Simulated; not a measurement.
# NaCl (h-MgO (five-fold) type): independent-particle optics, part 3 of 3

Aim: the dielectric function of NaCl (h-MgO (five-fold) type) in the independent-particle picture, and how it depends on the functional and on the gap. Plan: HSE06 for the gap; optics with PBE on 6×6×4; optics with r2SCAN on 6×6×4; optics with PBE and scissors to the HSE06 gap on 6×6×4.

Plane waves, PAW; no local fields, no excitons. Earlier steps stand in the parts before.

### Step 5. Optics, PBE + 1.30 eV scissors

The scissors of 1.296 eV comes from the difference of HSE06 and PBE direct gaps in separate runs.

Input file input.yaml:

```yaml
crystal:
  lattice:
    - [4.7210551933, 0.0, 0.0]
    - [-2.3605275966, 4.0885537301, 0.0]
    - [0.0, 0.0, 5.5697671027]
  atoms:
    - { symbol: Na, position: [0.3333333333, 0.6666666667, 0.25] }
    - { symbol: Na, position: [0.6666666667, 0.3333333333, 0.75] }
    - { symbol: Cl, position: [0.6666666667, 0.3333333333, 0.25] }
    - { symbol: Cl, position: [0.3333333333, 0.6666666667, 0.75] }
kpoints:
  mp_grid: { grid: [6, 6, 4] }
hamiltonian:
  xc: pbe
scf:
  occupations: { method: fixed }
output:
  optics:
    e_range: [0, 20]
    de: 0.05
    sigma: 0.1
    bands: { spectra_wanted_up_to: 20 }
    scissors: 1.296
```

Run with:

```console
> dft run input.yaml --threads 4 --pin off --max-ram 3686MiB --backend cpu --events-out ev --progress --plain --runs-dir out
```

The program printed:

```text
Warning: RAYON_NUM_THREADS=4 ignored (pool sized by the plan → 4); use --threads N
Engine: dft, x86_64-unknown-linux-gnu
Pseudopotentials: kind: paw
Pseudopotential: Na, paw, valence charge 9, recommended cutoff 420 eV (normal), Na.paw
Pseudopotential: Cl, paw, valence charge 7, recommended cutoff 420 eV (normal), Cl.paw
Functional definition: PBE
  parameter kappa = 0.804
  parameter beta = 0.06672455060314922
  exchange = pbe_x(kappa = kappa, mu = beta*pi^2/3)
  correlation = pbe_c(beta = beta)
Crystal: 4 atoms, lattice volume = 107.509 Å³
Basis set: ecut = 420 eV, 2089 PW (Γ)
Bands: 20, of which v1, the nominal top of the filled ones, is band 16 counted from 1 (15 counted from 0)
Symmetry: 24 space group operations
Space group: P63/mmc (ITA 194), of the structure as read, at distance tolerance 4.8e-5 Å
k-points: 21 of 144
Non-local potential: Na, projectors of the file, l = 0: 3, l = 1: 2, l = 2: 1
Non-local potential: Cl, projectors of the file, l = 0: 2, l = 1: 2, l = 2: 2
PAW form: soft (Blöchl's): semilocal exchange-correlation on the pseudo side does not see the compensation charge
PAW one-centre angular grid: Na, 110 points (default); XC on 64 Gauss nodes
PAW one-centre angular grid: Cl, 110 points (default); XC on 64 Gauss nodes
Initial density: superposition of atomic densities (neutral atoms: chi_scale 0, normalization atom), corrected by the library's trained network
Initial wavefunctions: pseudopotential atomic-orbital guess
Functional: x = pbe(κ = 0.804, μ = 0.2195149727645171), c = pbe(β = 0.06672455060314922)
SCF iter   1: F=—  HF=-5138.977947 eV  |F-HF|=—  |Δ(HF+E_count)|=         —  Δρ=5.72e-4  dr2=2.91e-4  ethr=1.77e-3  ⟨swp⟩=4.4  Hψ=1567  notcnv=0  defer=39
preconditioner: auto → Resta (q_TF=auto, 2.229 Å⁻¹)  ε∞=2.0  [insulator: Δε(μ)=4.834 eV  Ē_g=19.263 eV  n_scr=20 (ndim 8)  ℏωp=19.0 eV  f_vac=0.212  ε∞_Penn≈2.0]
SCF iter   2: F=—  HF=-5138.975117 eV  |F-HF|=—  |Δ(HF+E_count)|=   2.83e-3  Δρ=3.50e-4  dr2=1.15e-4  ethr=9.09e-7  ⟨swp⟩=3.0  Hψ=1079  notcnv=0  defer=42
SCF iter   3: F=—  HF=-5138.975106 eV  |F-HF|=—  |Δ(HF+E_count)|=   1.14e-5  Δρ=1.94e-4  dr2=3.64e-5  ethr=3.60e-7  ⟨swp⟩=2.0  Hψ=575  notcnv=0  defer=39
SCF iter   4: F=—  HF=-5138.975126 eV  |F-HF|=—  |Δ(HF+E_count)|=   2.06e-5  Δρ=6.34e-5  dr2=5.88e-6  ethr=1.14e-7  ⟨swp⟩=3.0  Hψ=791  notcnv=0  defer=19
SCF iter   5: F=—  HF=-5138.975134 eV  |F-HF|=—  |Δ(HF+E_count)|=   7.51e-6  Δρ=7.52e-5  dr2=4.70e-6  ethr=1.84e-8  ⟨swp⟩=2.0  Hψ=587  notcnv=0  defer=10
SCF iter   6: F=—  HF=-5138.975133 eV  |F-HF|=—  |Δ(HF+E_count)|=   1.01e-6  Δρ=3.54e-5  dr2=1.02e-6  ethr=1.47e-8  ⟨swp⟩=2.3  Hψ=562  notcnv=0  defer=1
SCF iter   7: F=—  HF=-5138.975131 eV  |F-HF|=—  |Δ(HF+E_count)|=   1.98e-6  Δρ=5.54e-6  dr2=2.65e-8  ethr=3.20e-9  ⟨swp⟩=3.0  Hψ=756  notcnv=0  defer=1
SCF iter   8: F=—  HF=-5138.975131 eV  |F-HF|=—  |Δ(HF+E_count)|=   8.43e-9  Δρ=1.14e-6  dr2=1.06e-9  ethr=8.27e-11  ⟨swp⟩=2.9  Hψ=698  notcnv=0  defer=1
SCF iter   9: F=—  HF=-5138.975131 eV  |F-HF|=—  |Δ(HF+E_count)|=  2.55e-10  Δρ=5.25e-7  dr2=2.57e-10  ethr=3.32e-12  ⟨swp⟩=2.0  Hψ=756  notcnv=0  defer=1
SCF iter  10: F=-5138.975131 eV  HF=-5138.975131 eV  |F-HF|=9.09e-13  |Δ(HF+E_count)|=  8.37e-11  Δρ=8.19e-9  dr2=5.27e-14  ethr=1.00e-12  ⟨swp⟩=3.5  Hψ=1714  notcnv=0
SCF 1 converged in 10 iterations: F = -5138.975131 eV  dr2 = 5.27e-14
NSCF: frozen V_eff on 21 k-points
Optics k sum: 0 of 21 k-points
[...]
output.optics: what the bands over the 56 summed would add to eps1, eps2 and the energy-loss function is held between a lower and an upper bound (6 Lanczos steps). eps1, eps2 and their loss function (loss_summed_bands) are given on every row as the summed bands alone make them. Along an axis, on a row where the two bounds hold the loss function to about 1 % of the greater of itself and 0.5 % of |1/eps|, its cell (loss_completed) is given, with the completed eps1 and eps2 that it is formed of (a cell that is left empty reads nan in the table and null in the record). The two bounds hold it so along every axis on all 401 rows up to 20.000 eV. The run works to bound the rows up to 20.000 eV and no higher ones: a peak of the loss function over that energy may be left empty with no warning. To have the run work for it, set output.optics.bands.spectra_wanted_up_to to a higher energy. perfect_screening_sum, loss_f_sum_n_eff and, beside carriers, perfect_screening_limit are those of loss_summed_bands: over the bounded function the two sums would run over rows that are not all bounded, and lack what the bands left out lay past the top of the energy grid. Bounded is said of the bands left out alone, which are those that the basis at basis.ecutwfc holds: it says nothing of that cutoff, of the k-point mesh, of what the sum inside its cells errs by (eps2_relative_error), of the factors of all_electron_strengths, nor of how far the SCF is converged. The bands left out are taken at the k-points, and what their mean over the points' cells stands off that by is in neither bound: the run's estimate of it, which the test of a row counts in, is 0.03 % of |eps| at the most among the values given; where the mean stood off by over 0.5 % the points' spread read 0.1 to 3 times that
SCF converged after 10 iterations
Free energy (F): -5138.975131 eV
Harris-Foulkes:  -5138.975131 eV  (|F-HF|=9.09e-13)
Internal energy: -5138.975131 eV  (E = F + TS)
E sigma→0 (E₀):  -5138.975131 eV
Fermi energy:    -0.152104 eV
--- Per-component energies (eV) ---
  E_band       = -509.606871
  E_kinetic    = 566.227502
  E_local      = -3420.566840  (includes V_loc(G=0)·N_el)
  E_nonlocal   = 287.250565
  E_hartree    = 1238.813610
  E_xc         = -294.097526
  E_vxc        = -346.618923  (∫ρ·V_xc dr)
  E_paw        = -1845.092640  (= ΣΔE_a)
  E_vpaw       = -73.526531  (= ΣTr[D̂ρ^β])
  E_aug_tail   = 0.000135  (compensation charges beyond the density's cutoff)
  E_ewald      = -1671.509938
  E_smearing   = -0.000000  (= −TS)
  E_closure    = -0.000000  (closes the sum)
  Σ components = -5138.975131   (vs F -5138.975131, Δ=0.00e0)
--- Band table (eV; the first three rows and the last of 21) ---
  k-point 0: bands = ["-49.0900", "-49.0888", "-21.0170", "-21.0170", "-21.0165", "-21.0091", "-21.0091", "-20.9963", "-12.7057", "-12.3508", "-1.6293", "-0.9352", "-0.9352", "-0.4717", "-0.4717", "-0.1521", "4.6846", "7.4899", "9.5930", "9.5930"]
  k-point 1: bands = ["-49.0898", "-49.0890", "-21.0158", "-21.0158", "-21.0149", "-21.0103", "-21.0103", "-21.0006", "-12.6469", "-12.3953", "-1.5129", "-0.8709", "-0.8709", "-0.5432", "-0.5432", "-0.5089", "5.2595", "7.3905", "9.3290", "9.3290"]
  k-point 2: bands = ["-49.0894", "-49.0894", "-21.0130", "-21.0130", "-21.0130", "-21.0130", "-21.0090", "-21.0090", "-12.5140", "-12.5140", "-1.1189", "-1.1189", "-0.7107", "-0.7107", "-0.7107", "-0.7107", "6.4709", "6.4709", "9.4777", "9.4777"]
  k-point 20: bands = ["-49.0893", "-49.0893", "-21.0282", "-21.0282", "-21.0151", "-21.0151", "-21.0002", "-21.0002", "-12.4493", "-12.4493", "-1.6873", "-1.6873", "-1.0323", "-1.0323", "-0.2871", "-0.2871", "7.9142", "7.9142", "8.6571", "8.6571"]
```

Run time: 18 s. Hardware: 4 threads of Intel Xeon Platinum 8259CL at 2.50GHz (Skylake/Cascade Lake), shared host; peak memory 0.89 GiB.

From the head of optics.tsv:

```
# eps_inf(xx yy zz) = 2.265057 2.265057 2.298266
# eps_inf_bands = all
# eps_inf_summed_bands(xx yy zz) = 2.239059 2.239059 2.271831
# eps_inf_completed(xx yy zz) = 2.265057 2.265057 2.298266
# eps2_relative_error = 0.0005
# eps_inf_relative_error = 0.0040
# f_sum_n_eff(xx yy zz) = 15.900664 15.900664 15.801102 of n_electrons = 32.000000
# n_bands = 56
# n_bands_set_by = photon_energy
# valid_up_to_ev = 28.895678
# least_direct_gap_ev = 4.836722e0 at k(fractional) = 0.000000 0.000000 0.000000, k_point = 0, channel = 0, bands = 15 16 (counted from 0)
```

The dielectric function from optics.tsv (yy equals xx), one row in 18 (narrow peaks fall between the rows):

```tsv
E (eV)	ε₂ xx	ε₂ zz	ε₁ xx	ε₁ zz
5.95	0.00	0.00	2.92	3.04
6.85	0.57	0.56	3.39	3.27
7.75	0.94	0.86	3.41	3.44
8.65	1.58	1.62	3.74	3.75
9.55	2.85	2.10	2.44	3.37
10.45	2.66	2.49	1.97	3.04
11.35	4.22	4.23	2.66	1.09
12.25	3.16	2.51	-0.15	-0.42
13.15	2.12	1.84	-1.24	-1.04
14.05	1.07	1.16	0.27	-0.72
14.95	1.35	1.17	0.10	-0.16
15.85	1.67	0.95	-0.15	-0.04
16.75	0.81	0.50	-0.37	0.20
17.65	0.46	0.57	0.18	0.67
18.55	0.62	0.70	0.17	0.41
19.45	0.45	0.70	0.17	0.21
```

Tallest peaks of ε₂ (mean of the periodic axes): 2.8 at 10.30 eV, 4.7 at 11.60 eV, 3.3 at 12.80 eV.

### Step 6. Comparison

```
                 level   mesh  least direct gap on the mesh (eV)                        ε∞  tallest peak of ε₂  time
                   PBE  6×6×4                               4.84  2.43 (xx, yy), 2.47 (zz)     4.7 at 10.30 eV  20 s
                r2SCAN  6×6×4                               5.46  2.30 (xx, yy), 2.32 (zz)     4.9 at 10.95 eV  29 s
PBE + 1.30 eV scissors  6×6×4                               6.13  2.27 (xx, yy), 2.30 (zz)     4.7 at 11.60 eV  18 s
```

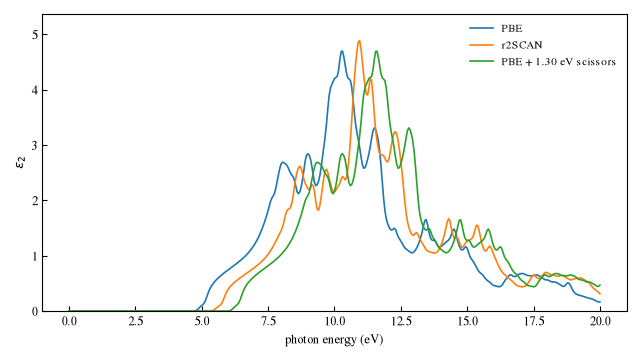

ε₂ by level, mean of the periodic axes.

### Step 7. Summary of results

The summary covers parts 1 to 3.

```
                                  quantity                     value
                                   ε∞, PBE  2.43 (xx, yy), 2.47 (zz)
                                ε∞, r2SCAN  2.30 (xx, yy), 2.32 (zz)
                ε∞, PBE + 1.30 eV scissors  2.27 (xx, yy), 2.30 (zz)
                   tallest peak of ε₂, PBE           4.7 at 10.30 eV
                tallest peak of ε₂, r2SCAN           4.9 at 10.95 eV
tallest peak of ε₂, PBE + 1.30 eV scissors           4.7 at 11.60 eV
                          HSE06 direct gap                   6.13 eV
```

What this shows: PBE + 1.30 eV scissors has the widest direct gap (6.13 eV) and PBE the narrowest (4.84 eV); ε∞ is 2.28 and 2.44 (mean of the axes): a wider gap screens less. The response is anisotropic: with PBE ε∞ is 2.43 (xx, yy), 2.47 (zz). Local fields and excitons are left out: both change ε∞, and without excitons the onset lacks its lines.
